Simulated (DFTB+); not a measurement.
## Geometry relaxation of C4H5O

System: C4H5O, multiplicity 2.
Method: DFTB3, R-SCC, dispersion D4 (DFTB+ 25.1).

The geometry comes from this level: GFN2-xTB.

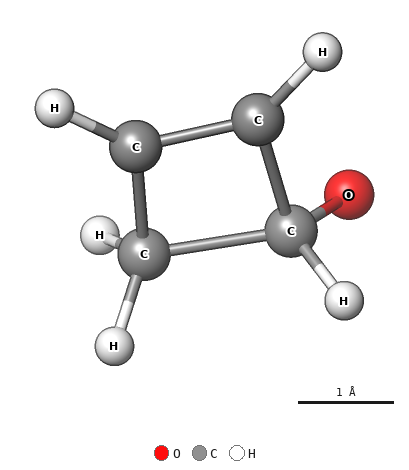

Figure 1. The structure as given in the input (ball-and-stick view, seen at a tilt). Bond lengths as drawn: C–C 1.32 to 1.60 Å, C–H 1.07 to 1.11 Å and C–O 1.28 Å.

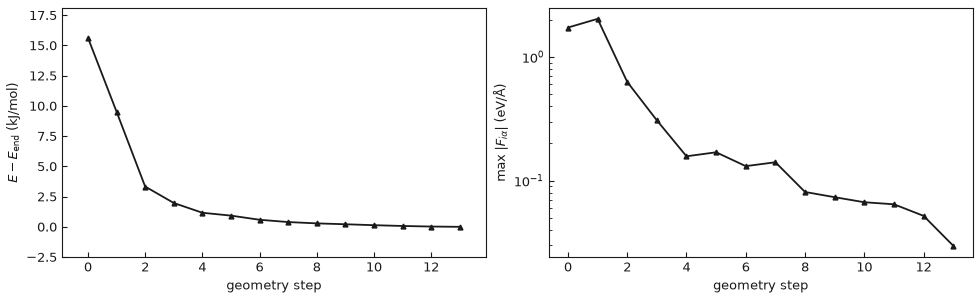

Figure 2. Progress of the relaxation, step by step (steps are counted from 0).

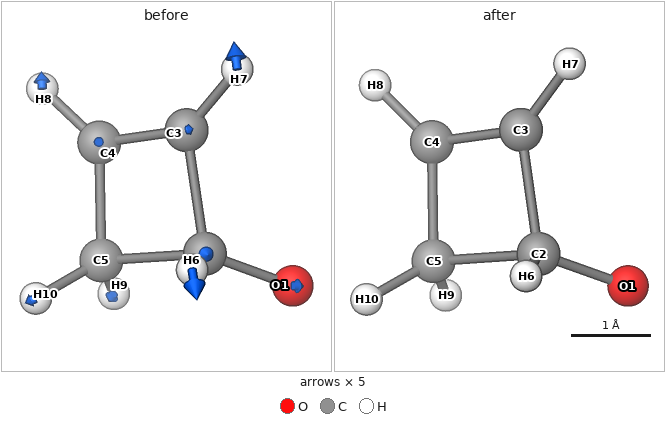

Figure 3. Before (left) and after (right) the relaxation, at one scale (ball-and-stick view, seen at a tilt). The blue arrows give the displacements, magnified 5 times. H6 moves most after the best rigid fit: 0.094 Å. By element the largest moves are H 0.094 Å, C 0.039 Å, O 0.034 Å. Among the contacts that change: C2–C5 1.566 → 1.606 Å, O1–C2 1.280 → 1.319 Å, C3–C4 1.316 → 1.347 Å, C3–H7 1.071 → 1.098 Å. Among the angles that change: C3–C2–H6 103.5° → 108.3°, C4–C3–H7 140.5° → 136.3°, C2–C3–H7 126.9° → 130.6°. The energy falls by 15.6 kJ/mol in 13 geometry steps. Largest force component: 1.7 eV/Å at the start, 0.03 eV/Å at the end. (Atoms are counted from 1 in the order of the input.)

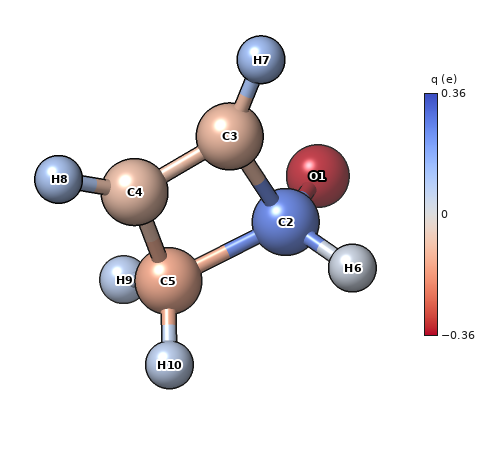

Figure 4. Mulliken charges, as the colour of each atom (ball-and-stick view, seen at a tilt; atoms are numbered from 1 in the order of the input). By element: O −0.34, C −0.15 to +0.26 and H +0.03 to +0.12 e.

The input and output of the run follow.

Input (job.py):
```python
# DFTB+ DFTB3 geometry optimisation with ASE
import json
import numpy as np
from ase.io.zmatrix import parse_zmatrix
from ase.calculators.dftb import Dftb
from ase.units import Hartree
from ase.units import Debye
from ase.optimize import BFGS

mol = parse_zmatrix("""
O
C 1 1.280345
C 2 1.598266 1 114.62093
C 3 1.31643 2 92.5244 1 123.22272
C 4 1.503368 3 96.68728 2 -0.91156
H 2 1.113399 1 114.82344 3 -119.6186
H 3 1.070792 4 140.45171 5 175.60142
H 4 1.075483 3 133.37678 7 -5.78084
H 5 1.087175 4 114.487 8 68.75158
H 5 1.088697 9 110.69659 4 131.94546
""")
start = mol.get_positions()

mol.calc = Dftb(
    label="dftb",
    Hamiltonian_="DFTB",
    Hamiltonian_SCC="Yes",
    Hamiltonian_SlaterKosterFiles_="Type2FileNames",
    Hamiltonian_SlaterKosterFiles_Prefix='"slakos/"',
    Hamiltonian_SlaterKosterFiles_Separator='""',
    Hamiltonian_SlaterKosterFiles_Suffix='".spl"',
    Hamiltonian_SlaterKosterFiles_LowerCaseTypeName="Yes",
    Hamiltonian_MaxAngularMomentum_="",
    Hamiltonian_MaxAngularMomentum_O='"p"',
    Hamiltonian_MaxAngularMomentum_C='"p"',
    Hamiltonian_MaxAngularMomentum_H='"s"',
    Hamiltonian_ThirdOrderFull="Yes",
    Hamiltonian_HubbardDerivs_="",
    Hamiltonian_HubbardDerivs_O=-0.1575,
    Hamiltonian_HubbardDerivs_C=-0.1492,
    Hamiltonian_HubbardDerivs_H=-0.1857,
    Hamiltonian_SCCTolerance=1e-07,
    Hamiltonian_MaxSCCIterations=250,
    Hamiltonian_SpinPolarisation_="Colinear",
    Hamiltonian_SpinPolarisation_UnpairedElectrons=1,
    Hamiltonian_SpinConstants_="",
    Hamiltonian_SpinConstants_ShellResolvedSpin="No",
    Hamiltonian_SpinConstants_O=0.0,
    Hamiltonian_SpinConstants_C=0.0,
    Hamiltonian_SpinConstants_H=0.0,
    Hamiltonian_Dispersion_="DftD4",
    Hamiltonian_Dispersion_s6=1.0,
    Hamiltonian_Dispersion_s8=1.2916225,
    Hamiltonian_Dispersion_s9=0.0,
    Hamiltonian_Dispersion_a1=0.5965326,
    Hamiltonian_Dispersion_a2=4.8778602,
    ParserOptions_="",
    ParserOptions_ParserVersion=13,
)
opt = BFGS(mol, trajectory="opt.traj", logfile="-")
done = opt.run(fmax=0.05, steps=300)
print("converged:", done, "after", opt.nsteps, "steps")
print(f"Energy: {mol.get_potential_energy() / Hartree:.6f} Eh")
print(f"Dipole: {np.linalg.norm(mol.get_dipole_moment()) / Debye:.4f} D")
print("Charges:", np.round(mol.get_charges(), 4))
print("Final positions (angstrom):")
for a in mol:
    print(f"{a.symbol:<2} {a.x:12.6f} {a.y:12.6f} {a.z:12.6f}")
print(f"largest displacement {np.linalg.norm(mol.positions - start, axis=1).max():.4f} angstrom")
json.dump(dict(energy=mol.get_potential_energy(), forces=mol.get_forces().tolist(), dipole=mol.get_dipole_moment().tolist(), charges=mol.get_charges().tolist(),
               symbols=mol.get_chemical_symbols(), start=start.tolist(), final=mol.positions.tolist(), success=bool(done)), open("results.json", "w"))
```

Run as:
```bash
ASE_DFTB_COMMAND="dftb+ > PREFIX.out" python job.py
```

Output:
```
Step     Time          Energy          fmax
BFGS:    0 18:21:37     -324.129889        1.915945
BFGS:    1 18:21:38     -324.193219        2.426601
BFGS:    2 18:21:38     -324.257404        0.705240
BFGS:    3 18:21:38     -324.271497        0.330168
BFGS:    4 18:21:38     -324.279894        0.210689
BFGS:    5 18:21:38     -324.282343        0.175538
BFGS:    6 18:21:38     -324.285903        0.147349
BFGS:    7 18:21:38     -324.287857        0.145750
BFGS:    8 18:21:38     -324.288999        0.110633
BFGS:    9 18:21:38     -324.289747        0.088668
BFGS:   10 18:21:38     -324.290550        0.085011
BFGS:   11 18:21:38     -324.291221        0.074421
BFGS:   12 18:21:38     -324.291707        0.056679
BFGS:   13 18:21:39     -324.291958        0.035626
converged: True after 13 steps
Energy: -11.917510 Eh
Dipole: 2.7494 D
Charges: [-0.3405  0.2617 -0.1012 -0.0868 -0.1482  0.0314  0.1208  0.1005  0.0895
  0.0727]
Final positions (angstrom):
O     -0.032183     0.010469     0.004501
C      1.286062    -0.010718    -0.037447
C      1.934251     1.459204    -0.014675
C      2.625035     1.213148     1.115496
C      2.112427    -0.200408     1.326023
H      1.729473    -0.582875    -0.918198
H      1.780590     2.318737    -0.679627
H      3.350437     1.817653     1.678297
H      1.475575    -0.325133     2.216901
H      2.886391    -0.989220     1.294333
largest displacement 0.0942 angstrom
```

Trajectory as extended XYZ (Å, eV, eV/Å), 14 frames, from step=0 to step=13:
```
10
Properties=species:S:1:pos:R:3:forces:R:3 step=0 energy=-324.12989
O     0.0000    0.0000    0.0000   -1.7299  -0.0010   0.1421
C     1.2803    0.0000    0.0000    0.7611  -0.1161  -0.3710
C     1.9462    1.4530    0.0000   -1.0748   0.4721  -1.5142
C     2.6254    1.2055    1.1002    1.0686  -0.1903   1.5629
C     2.1090   -0.1901    1.3145   -0.0798  -0.4790   0.5383
H     1.7478   -0.4994   -0.8785    0.3597  -0.5739  -0.7180
H     1.7570    2.2475   -0.6924    0.0039   0.8223  -0.4907
H     3.3383    1.7730    1.6716    0.5299   0.5084   0.3642
H     1.4777   -0.3072    2.1918   -0.1933  -0.0678   0.4624
H     2.8663   -0.9714    1.2784    0.3547  -0.3747   0.0239
10
Properties=species:S:1:pos:R:3:forces:R:3 step=1 energy=-324.19322
O    -0.0247    0.0000    0.0020   -0.3171  -0.0406   0.0699
C     1.2912   -0.0017   -0.0053   -0.1403   0.2163  -0.2096
C     1.9308    1.4597   -0.0216    0.8892  -0.9794   2.0343
C     2.6407    1.2027    1.1225   -1.3211   0.0842  -1.7710
C     2.1079   -0.1969    1.3222    0.0824   0.0842  -0.0411
H     1.7529   -0.5076   -0.8887    0.1530  -0.5097  -0.4663
H     1.7570    2.2593   -0.6994   -0.1064   1.0124  -0.7126
H     3.3458    1.7802    1.6768    0.7423   0.6081   0.5637
H     1.4749   -0.3081    2.1984   -0.2210  -0.1342   0.4502
H     2.8714   -0.9768    1.2788    0.2389  -0.3412   0.0824
10
Properties=species:S:1:pos:R:3:forces:R:3 step=2 energy=-324.25740
O    -0.0403   -0.0004    0.0038    0.3665  -0.0241   0.0317
C     1.2951   -0.0002   -0.0101   -0.6295   0.0099  -0.3178
C     1.9327    1.4526   -0.0107   -0.0596   0.1243   0.1020
C     2.6342    1.2023    1.1147    0.0825   0.3504  -0.0275
C     2.1082   -0.1994    1.3256    0.0421  -0.0815  -0.0335
H     1.7571   -0.5171   -0.8988   -0.0130  -0.3600  -0.2150
H     1.7559    2.2759   -0.7105    0.0938   0.1437   0.0314
H     3.3575    1.7903    1.6853    0.1225   0.1376   0.0660
H     1.4712   -0.3100    2.2065   -0.1071  -0.1091   0.2716
H     2.8764   -0.9830    1.2798    0.1018  -0.1912   0.0910
10
Properties=species:S:1:pos:R:3:forces:R:3 step=3 energy=-324.27150
O    -0.0381   -0.0009    0.0046    0.1343  -0.0125   0.0081
C     1.2865    0.0001   -0.0160   -0.2072  -0.0628  -0.2268
C     1.9314    1.4538   -0.0085   -0.0878   0.3078  -0.0809
C     2.6352    1.2075    1.1142    0.0180   0.0443   0.0538
C     2.1089   -0.2013    1.3259    0.0194   0.0522   0.0822
H     1.7577   -0.5244   -0.9040   -0.0765  -0.2637  -0.1412
H     1.7572    2.2810   -0.7119    0.1011   0.0292   0.1209
H     3.3614    1.7942    1.6878    0.0548   0.1005   0.0013
H     1.4689   -0.3120    2.2121    0.0038  -0.0801   0.1144
H     2.8790   -0.9871    1.2814    0.0402  -0.1148   0.0684
10
Properties=species:S:1:pos:R:3:forces:R:3 step=4 energy=-324.27989
O    -0.0366   -0.0015    0.0054   -0.0230   0.0026  -0.0230
C     1.2786   -0.0011   -0.0249    0.1296  -0.0699  -0.0791
C     1.9291    1.4607   -0.0075   -0.0380   0.1234  -0.0003
C     2.6346    1.2105    1.1136    0.0288   0.0021   0.1030
C     2.1097   -0.2011    1.3287    0.0273   0.0684   0.0288
H     1.7568   -0.5356   -0.9114   -0.1258  -0.1576  -0.0610
H     1.7601    2.2868   -0.7114    0.0783   0.0570   0.0970
H     3.3665    1.8001    1.6904   -0.0891  -0.0097  -0.1117
H     1.4674   -0.3152    2.2186    0.0794  -0.0418  -0.0080
H     2.8819   -0.9928    1.2839   -0.0674   0.0256   0.0542
10
Properties=species:S:1:pos:R:3:forces:R:3 step=5 energy=-324.28234
O    -0.0365   -0.0016    0.0053   -0.0046   0.0083  -0.0270
C     1.2782   -0.0024   -0.0287    0.1698  -0.0169   0.0066
C     1.9283    1.4639   -0.0061   -0.0226   0.0142   0.0208
C     2.6346    1.2119    1.1145   -0.0317  -0.0344   0.0508
C     2.1104   -0.2001    1.3297    0.0085   0.0569  -0.0160
H     1.7545   -0.5416   -0.9147   -0.1208  -0.1226  -0.0344
H     1.7621    2.2900   -0.7101    0.0676   0.0652   0.0897
H     3.3666    1.8018    1.6895   -0.0782  -0.0017  -0.0944
H     1.4682   -0.3168    2.2207    0.0871  -0.0245  -0.0409
H     2.8817   -0.9940    1.2856   -0.0751   0.0555   0.0447
10
Properties=species:S:1:pos:R:3:forces:R:3 step=6 energy=-324.28590
O    -0.0352   -0.0016    0.0045    0.0421   0.0193  -0.0180
C     1.2808   -0.0042   -0.0337    0.1204   0.0469   0.0708
C     1.9266    1.4681   -0.0035    0.0021  -0.1312   0.0130
C     2.6335    1.2132    1.1165   -0.0937  -0.0276  -0.0366
C     2.1116   -0.1974    1.3303   -0.0233  -0.0255  -0.0454
H     1.7484   -0.5531   -0.9201   -0.0855  -0.0599   0.0190
H     1.7667    2.2958   -0.7058    0.0461   0.0762   0.0728
H     3.3651    1.8042    1.6860   -0.0304   0.0312  -0.0319
H     1.4713   -0.3197    2.2224    0.0669   0.0023  -0.0664
H     2.8795   -0.9944    1.2890   -0.0449   0.0682   0.0227
10
Properties=species:S:1:pos:R:3:forces:R:3 step=7 energy=-324.28786
O    -0.0332   -0.0012    0.0036    0.0408   0.0292  -0.0038
C     1.2843   -0.0047   -0.0357    0.0305   0.0288   0.0502
C     1.9253    1.4689   -0.0024    0.0230  -0.1411  -0.0286
C     2.6316    1.2137    1.1176   -0.0857  -0.0106  -0.0525
C     2.1119   -0.1964    1.3299   -0.0240  -0.0515  -0.0481
H     1.7429   -0.5610   -0.9227   -0.0447  -0.0211   0.0491
H     1.7704    2.3003   -0.7014    0.0291   0.0674   0.0627
H     3.3631    1.8059    1.6829   -0.0010   0.0522   0.0107
H     1.4745   -0.3214    2.2221    0.0212   0.0096  -0.0453
H     2.8773   -0.9932    1.2915    0.0109   0.0372   0.0056
10
Properties=species:S:1:pos:R:3:forces:R:3 step=8 energy=-324.28900
O    -0.0312   -0.0003    0.0030    0.0040   0.0361   0.0081
C     1.2870   -0.0049   -0.0363   -0.0323  -0.0148   0.0114
C     1.9249    1.4675   -0.0029    0.0412  -0.0811  -0.0629
C     2.6294    1.2140    1.1180   -0.0373   0.0076  -0.0306
C     2.1117   -0.1965    1.3289   -0.0127  -0.0430  -0.0293
H     1.7385   -0.5663   -0.9232   -0.0101  -0.0065   0.0525
H     1.7734    2.3039   -0.6971    0.0150   0.0469   0.0542
H     3.3615    1.8077    1.6809   -0.0058   0.0475   0.0206
H     1.4769   -0.3223    2.2211   -0.0193   0.0062  -0.0174
H     2.8761   -0.9919    1.2932    0.0573   0.0012  -0.0066
10
Properties=species:S:1:pos:R:3:forces:R:3 step=9 energy=-324.28975
O    -0.0302    0.0009    0.0028   -0.0285   0.0386   0.0138
C     1.2881   -0.0055   -0.0365   -0.0540  -0.0379  -0.0085
C     1.9253    1.4654   -0.0046    0.0505  -0.0178  -0.0706
C     2.6276    1.2142    1.1179    0.0065   0.0077  -0.0072
C     2.1114   -0.1973    1.3278    0.0041  -0.0206  -0.0066
H     1.7356   -0.5695   -0.9226    0.0103  -0.0102   0.0378
H     1.7755    2.3070   -0.6934    0.0043   0.0263   0.0437
H     3.3602    1.8096    1.6800   -0.0267   0.0299   0.0117
H     1.4780   -0.3228    2.2201   -0.0401  -0.0008  -0.0010
H     2.8765   -0.9910    1.2941    0.0736  -0.0153  -0.0131
10
Properties=species:S:1:pos:R:3:forces:R:3 step=10 energy=-324.29055
O    -0.0299    0.0030    0.0029   -0.0482   0.0386   0.0167
C     1.2884   -0.0069   -0.0367   -0.0529  -0.0425  -0.0169
C     1.9270    1.4626   -0.0077    0.0522   0.0415  -0.0527
C     2.6256    1.2144    1.1175    0.0457  -0.0047   0.0088
C     2.1112   -0.1986    1.3266    0.0212   0.0054   0.0210
H     1.7328   -0.5733   -0.9211    0.0227  -0.0223   0.0129
H     1.7777    2.3109   -0.6887   -0.0076   0.0042   0.0246
H     3.3583    1.8123    1.6792   -0.0535   0.0050  -0.0033
H     1.4783   -0.3233    2.2189   -0.0468  -0.0093   0.0061
H     2.8785   -0.9903    1.2947    0.0670  -0.0158  -0.0172
10
Properties=species:S:1:pos:R:3:forces:R:3 step=11 energy=-324.29122
O    -0.0306    0.0057    0.0032   -0.0390   0.0363   0.0165
C     1.2878   -0.0085   -0.0370   -0.0311  -0.0263  -0.0132
C     1.9297    1.4604   -0.0111    0.0396   0.0604  -0.0179
C     2.6244    1.2144    1.1168    0.0600  -0.0219   0.0091
C     2.1113   -0.1997    1.3258    0.0265   0.0207   0.0334
H     1.7309   -0.5771   -0.9196    0.0208  -0.0322  -0.0067
H     1.7795    2.3147   -0.6842   -0.0161  -0.0093   0.0021
H     3.3557    1.8149    1.6787   -0.0645  -0.0115  -0.0097
H     1.4777   -0.3238    2.2180   -0.0366  -0.0147   0.0036
H     2.8816   -0.9900    1.2949    0.0404  -0.0015  -0.0173
10
Properties=species:S:1:pos:R:3:forces:R:3 step=12 energy=-324.29171
O    -0.0316    0.0085    0.0039   -0.0100   0.0327   0.0148
C     1.2867   -0.0100   -0.0373    0.0007   0.0000  -0.0050
C     1.9325    1.4593   -0.0137    0.0157   0.0369   0.0141
C     2.6243    1.2139    1.1161    0.0481  -0.0299  -0.0017
C     2.1119   -0.2004    1.3257    0.0168   0.0187   0.0246
H     1.7298   -0.5806   -0.9185    0.0082  -0.0329  -0.0125
H     1.7805    2.3176   -0.6809   -0.0194  -0.0133  -0.0161
H     3.3528    1.8169    1.6784   -0.0520  -0.0128  -0.0014
H     1.4765   -0.3245    2.2173   -0.0168  -0.0149  -0.0027
H     2.8847   -0.9897    1.2947    0.0087   0.0155  -0.0142
10
Properties=species:S:1:pos:R:3:forces:R:3 step=13 energy=-324.29196
O    -0.0322    0.0105    0.0045    0.0144   0.0298   0.0131
C     1.2861   -0.0107   -0.0374    0.0205   0.0157  -0.0010
C     1.9343    1.4592   -0.0147   -0.0034   0.0029   0.0233
C     2.6250    1.2131    1.1155    0.0243  -0.0223  -0.0110
C     2.1124   -0.2004    1.3260    0.0027   0.0063   0.0053
H     1.7295   -0.5829   -0.9182   -0.0041  -0.0259  -0.0064
H     1.7806    2.3187   -0.6796   -0.0176  -0.0131  -0.0213
H     3.3504    1.8176    1.6783   -0.0270  -0.0029   0.0145
H     1.4756   -0.3251    2.2169   -0.0017  -0.0112  -0.0060
H     2.8864   -0.9892    1.2943   -0.0082   0.0208  -0.0105
```

Key numbers:

```csv
quantity,value
outcome,converged
total energy,−11.917510 hartree
largest force,0.036 eV/Å
dipole moment,2.75 D
hardware,"1 thread of Intel Xeon @ 2.90GHz (Ice Lake), 192 GiB of memory available, shared host"
wall time,1.8 s
peak memory,0.11 GiB
```

Settings chosen away from the usual ones: dispersion; dp. The record of the run, not the program, notes: third-order terms on a second-order parameter set; no spin polarisation.
